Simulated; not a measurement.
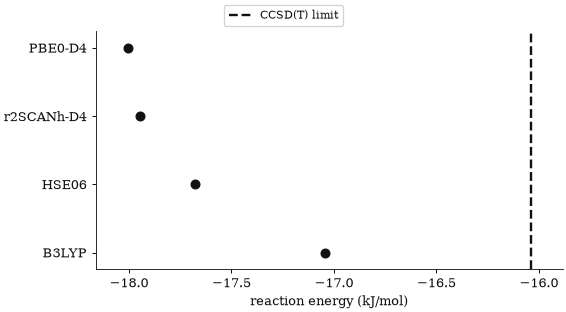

Electronic reaction energy of B₂H₃OF (BOBF) + CH₃FO (OCF) → CH₃BF₂O (FBOCF) + BH₃O (BO) (SMILES in brackets) at several levels (functionals in def2-TZVPP unless a basis is named), isolated molecules at PBE0-D4 triple-zeta geometries, minima by their frequencies, no zero-point or thermal terms. The line is frozen-core CCSD(T) at the basis limit (MP2 extrapolated from triple and quadruple zeta, plus CCSD(T) less MP2 in a smaller set). No dispersion term is added to HSE06 and B3LYP.

Q: What range do the values span, the line included?

A: From −18.0 kJ/mol (PBE0-D4) to −16.0 kJ/mol (CCSD(T) limit).

Q: What do zero-point energy and temperature add?

A: Zero-point change 1.0 kJ/mol; at 298.15 K and 1 bar the CCSD(T) limit plus thermal terms gives an enthalpy of reaction of −15.1 and a free energy of −13.5 kJ/mol (harmonic PBE0-D4 modes, ideal gas).

Note: one conformer of each flexible molecule.
